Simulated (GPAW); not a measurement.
## AlBrCl: property calculation

The run: property calculation of AlBrCl, multiplicity 2, SMILES [Cl][Al][Br]. Method and program: vdW-DF/real-space grid, UKS, scalar-relativistic datasets (GPAW 26.7.0).

The geometry comes from this level: PBE0-D4/def2-TZVP.

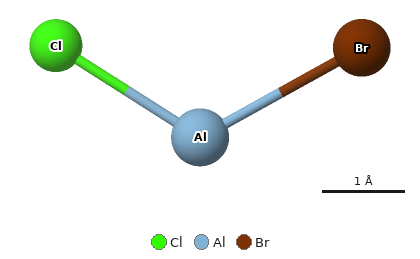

*The structure (ball-and-stick view, seen on its broad side). Sticks mark near contacts.*

Bond lengths as drawn: Al–Br 2.27 Å and Al–Cl 2.10 Å.

Input (run.py)
```python
import numpy as np
from ase import Atoms
from ase.units import Debye
from gpaw import GPAW

# Structure
molecule = Atoms(['Cl', 'Al', 'Br'],
    positions=[[  0.439900,   1.761100,   0.423900],
               [ -0.648100,   0.131300,  -0.337700],
               [  0.197100,  -1.957200,  -0.099400]])
molecule.center(vacuum=4.5)
molecule.set_initial_magnetic_moments([0.333333, 0.333333, 0.333333])

# Calculator
calc = GPAW(mode='fd',
            h=0.2,
            xc={'name': 'vdW-DF', 'backend': 'libvdwxc'},
            occupations={'name': 'fermi-dirac', 'width': 0.01, 'fixmagmom': True},
            maxiter=100,
            poissonsolver={'name': 'MomentCorrectionPoissonSolver', 'poissonsolver': 'fast', 'moment_corrections': 9},
            symmetry='off',
            txt='-')
molecule.calc = calc

energy = molecule.get_potential_energy()
print(f'Energy                  {energy:.5f} eV')
dipole = molecule.get_dipole_moment() / Debye
print(f'Dipole                  {np.linalg.norm(dipole):.3f} D')
print('Moments:', molecule.get_magnetic_moments().round(3))
```

Hardware: 1 thread of Intel Xeon @ 2.70GHz, 189 GiB of memory available, shared host.

Launch command:
```bash
python3 run.py
```

What the program printed
```
__  _  _
 | _ |_)|_||  |
 |__||  | ||/\| - 26.7.0

units:  Angstrom and eV
cores:  1
OpenMP: False

Versions:
  Python: 3.12.14
  ASE:    3.29.0
  Numpy:  2.5.5
  Scipy:  1.18.1
  Libxc:  7.0.0

Input parameters:
  mode=FD(),
  h=0.2,
  maxiter=100,
  occupations=Occupations(name='fermi-dirac', width=0.01, fixmagmom=True),
  poissonsolver=PoissonSolver(name='MomentCorrectionPoissonSolver', poissonsolver='fast', moment_corrections=9),
  symmetry=Symmetry(point_group=False, time_reversal=False),
  xc=XC(name='vdW-DF', backend='libvdwxc')

Diagonalizing LCAO Hamiltonian
Converting LCAO to fd mode
         .------------------------.
        /|                        |
       / |                        |
      /  |                        |
     /   |                        |
    /    |                        |
   /     |                        |
  /      |                        |
 *       |          Cl            |
 |       |                        |
 |       |      Al                |
 |       |       Br               |
 |       .------------------------.
 |      /                        /
 |     /                        /
 |    /                        /
 |   /                        /
 |  /                        /
 | /                        /
 |/                        /
 *------------------------*

Atoms  # Å, Bohr magnetons
|   | symbol |        x |        y |        z |    initial magnetic moments |
|---|--------|----------|----------|----------|-----------------------------|
| 0 |     Cl | 5.588000 | 8.218300 | 5.261600 | ( 0.0000,  0.0000,  0.3333) |
| 1 |     Al | 4.500000 | 6.588500 | 4.500000 | ( 0.0000,  0.0000,  0.3333) |
| 2 |     Br | 5.345200 | 4.500000 | 4.738300 | ( 0.0000,  0.0000,  0.3333) |

Unit cell  # Å
| periodic |         x |         y |        z |   lengths |    angles |
|----------|-----------|-----------|----------|-----------|-----------|
|       no | 10.088000 |  0.000000 | 0.000000 | 10.088000 | 90.000000 |
|       no |  0.000000 | 12.718300 | 0.000000 | 12.718300 | 90.000000 |
|       no |  0.000000 |  0.000000 | 9.761600 |  9.761600 | 90.000000 |

Number of symmetries: 1
Symmetry operations  # r_c * U_cc + t_c -> r_c
|   | kind |            matrix            |
|---|------|------------------------------|
| 0 |  E   |  1, 0, 0,  0, 1, 0,  0, 0, 1 |

BZ-sampling:
  Number of BZ points: 1
  Number of IBZ points: 1

  Monkhorst-Pack size: [1, 1, 1]
  Monkhorst-Pack shift: [0, 0, 0]

K-points  # in reciprocal-cell coordinates
|   |                                coordinates |     weight |
|---|--------------------------------------------|------------|
| 0 | (  0.00000000,   0.00000000,   0.00000000) | 1.00000000 |

Uniform wave function grid shape: (np.int64(51), np.int64(63), np.int64(47))
Spin-components: 2 (collinear spins)
Bands:           12
Projectors:      15
Spin-degeneracy: 1
Datatype:        float64

  Storage: CPU
  Wave functions: 28_994_112 bytes (28_994_112 per core)

Parallelization:
  kpt:    1
  domain: 1
  band:   1

Density:
  Valence electrons: 17.0
  Components: 2
  Grid points: [52 64 48]
  Charge: 0.0  # |e|

Potential:
  Grid points: [52 64 48]

species:
  Cl:
    name:    Chlorine
    Z:       17.0
    valence: 7
    core:    10
    charge:  0.0  # [|e|]
    file:    Cl.revPBE.gz
    compensation charges:
      type: gauss
      rc: 0.25  # [Å]
      lmax: 2
    cutoffs:
      filter: 1.40  # [Å]
      core: 1.49  # [Å]
    projectors
    | kind |    occ | energy [eV] | rcut [Å] |
    |------|--------|-------------|----------|
    |   3s |  2.000 |     -20.668 |    0.794 |
    |   3p |  5.000 |      -8.559 |    0.794 |
    |    s |        |       6.544 |    0.794 |
    |    p |        |      18.652 |    0.794 |
    |    d |        |       0.000 |    0.794 |

    Using partial waves for Cl as LCAO basis

  Al:
    name:    Aluminium
    Z:       13.0
    valence: 3
    core:    10
    charge:  0.0  # [|e|]
    file:    Al.revPBE.gz
    compensation charges:
      type: gauss
      rc: 0.34  # [Å]
      lmax: 2
    cutoffs:
      filter: 1.91  # [Å]
      core: 2.36  # [Å]
    projectors
    | kind |    occ | energy [eV] | rcut [Å] |
    |------|--------|-------------|----------|
    |   3s |  2.000 |      -7.723 |    1.085 |
    |   3p |  1.000 |      -2.699 |    1.085 |
    |    s |        |      19.489 |    1.085 |
    |    p |        |      24.513 |    1.085 |
    |    d |        |       0.000 |    1.085 |

    Using partial waves for Al as LCAO basis

  Br:
    name:    Bromine
    Z:       35.0
    valence: 7
    core:    28
    charge:  0.0  # [|e|]
    file:    Br.revPBE.gz
    compensation charges:
      type: gauss
      rc: 0.35  # [Å]
      lmax: 2
    cutoffs:
      filter: 1.98  # [Å]
      core: 2.38  # [Å]
    projectors
    | kind |    occ | energy [eV] | rcut [Å] |
    |------|--------|-------------|----------|
    |   4s |  2.000 |     -20.063 |    1.111 |
    |   4p |  5.000 |      -7.821 |    1.111 |
    |    s |        |       7.148 |    1.111 |
    |    p |        |      19.391 |    1.111 |
    |    d |        |       0.000 |    1.111 |

    Using partial waves for Br as LCAO basis

Reference energy: -90070.594179  # eV

eigensolver:
  PPCG
  Converge bands: occupied
  niter=2

density mixing:
  MSR1-Mixer
  Pratt-step length: 0.05
  Maximum mixing coefficient: 0.75
  Old densities: 10
  SVD Regularization: 0.005
  Good broyden scale: 1.0
  Trust region scale: 1.0
  Backstep threshold: 4.0
  History deletion threshold: 6.0
  Fourier metric: weight=20.0, sigma=0.015

occupation numbers:
  Fixed magnetic moment: 1.000
  Fermi-Dirac:
    width: 0.0100  # eV

FastPoissonSolver using
    Stencil: 6*3+1=19 point O(h^6) finite-difference Laplacian
    FFT axes: []
    FST axes: [np.int64(2), np.int64(0), np.int64(1)]

    1 moment corrections:
      [center] range(0, 9)
xc functional:
  name: vdW-DF with libvdwxc
  Mode: serial
  Semilocal: GGA_X_PBE_R+LDA_C_PW with 2 nearest neighbor stencil
  Local blocksize: 104 x 128 x 96
  PAW datasets: revPBE
interpolation: tri-quintic # 5. degree polynomial

Initialization done in: 7.295 s

convergence criteria:
- Maximum [total energy] change in last 3 cyles: 0.0005 eV / valence electron
- Maximum integral of absolute [dens]ity change: 0.0001 electrons / valence electron
- Maximum integral of absolute [eigenst]ate change: 4e-08 eV^2 / valence electron
maximum number of iterations: 100

SCF iterations
|iter     |     time |      energy | eigst |  dens |  magmom |
|---------|----------|-------------|-------|-------|---------|
|iter:   1| 00:00:08 |  -76.221649 | +0.43 |       |  +0.9843|
|iter:   2| 00:00:15 |  -76.199022 | -0.50 | -0.81 |  +0.9851|
|iter:   3| 00:00:20 |  -76.143419 | -0.05 | -0.84 |  +0.9952|
|iter:   4| 00:00:26 |  -76.140836 | -0.68 | -1.24 |  +0.9975|
|iter:   5| 00:00:31 |  -76.155896 | -1.37 | -1.53 |  +0.9990|
|iter:   6| 00:00:36 |  -76.160575 | -1.94 | -1.90 |  +1.0001|
|iter:   7| 00:00:42 |  -76.160766c| -2.91 | -2.65 |  +1.0001|
|iter:   8| 00:00:48 |  -76.160802c| -3.64 | -3.01 |  +1.0000|
|iter:   9| 00:00:54 |  -76.160810c| -4.27 | -3.41 |  +1.0000|
|iter:  10| 00:01:00 |  -76.160811c| -4.92 | -3.98 |  +1.0000|
|iter:  11| 00:01:05 |  -76.160812c| -5.54 | -4.29c|  +1.0000|
|iter:  12| 00:01:10 |  -76.160812c| -6.16 | -4.70c|  +1.0000|
|iter:  13| 00:01:16 |  -76.160812c| -6.75 | -4.97c|  +1.0000|
|iter:  14| 00:01:22 |  -76.160812c| -7.28 | -5.44c|  +1.0000|
|iter:  15| 00:01:28 |  -76.160812c| -7.66c| -5.62c|  +1.0000|

Converged in 15 steps
SCF loop duration: 81.240 s (5.416 s/step)
Energy contributions relative to reference atoms: (reference = -90070.594179)

Energy contributions:
  Kinetic:          19.257252
  Coulomb:         -18.418477
  Zero:              0.081531
  External:          0.000000
  Xc:              -77.081118
  Entropy:          -0.000000
  Spinorbit:         0.000000
  ----------------------------
  Free energy:     -76.160812
  Extrapolated:    -76.160812

dipole moment: (-0.259403, 0.019693, -0.139415)  # |e|*Ang

Total magnetic moment: (0.000000, 0.000000, 0.999999)

Local magnetic moments
|        x |        y |        z |
|----------|----------|----------|
| 0.000000 | 0.000000 | 0.050880 |  # Cl   0
| 0.000000 | 0.000000 | 0.233202 |  # Al   1
| 0.000000 | 0.000000 | 0.089714 |  # Br   2

Fermi levels: -5.646, -4.549
Eigenvalues  # (at kpt = [0.000, 0.000, 0.000])
| band index |      eig [eV] | occ [0-1] |      eig [eV] | occ [0-1] |
|------------|---------------|-----------|---------------|-----------|
|          0 |       -20.707 |     1.000 |       -20.595 |     1.000 |
|          1 |       -20.114 |     1.000 |       -19.995 |     1.000 |
|          2 |       -10.972 |     1.000 |       -10.706 |     1.000 |
|          3 |        -9.375 |     1.000 |        -9.200 |     1.000 |
|          4 |        -8.532 |     1.000 |        -8.484 |     1.000 |
|          5 |        -8.510 |     1.000 |        -8.395 |     1.000 |
|          6 |        -7.805 |     1.000 |        -7.765 |     1.000 |
|          7 |        -7.655 |     1.000 |        -7.590 |     1.000 |
|          8 |        -5.791 |     1.000 |        -4.404 |     0.000 |
|          9 |        -2.831 |     0.000 |        -2.116 |     0.000 |
|         10 |        -1.000 |     0.000 |        -0.734 |     0.000 |
|         11 |        -0.654 |     0.000 |        -0.419 |     0.000 |

Gap: 1.387 eV
Transition (v -> c):
  (s=0, k=0, n=8, [0.00, 0.00, 0.00]) -> (s=1, k=0, n=8, [0.00, 0.00, 0.00])
No difference between direct/indirect transitions
vacuum-level: 0.000  # V
Energy                  -76.16081 eV
Dipole                  1.418 D
Moments: [0.051 0.233 0.09 ]
```

Results in brief

| quantity | value |
| --- | --- |
| outcome | converged |
| energy relative to the program's reference atoms | −76.1608 eV |
| dipole moment | 1.42 D |
| wall time | 90 s |
| peak memory | 1.1 GiB |
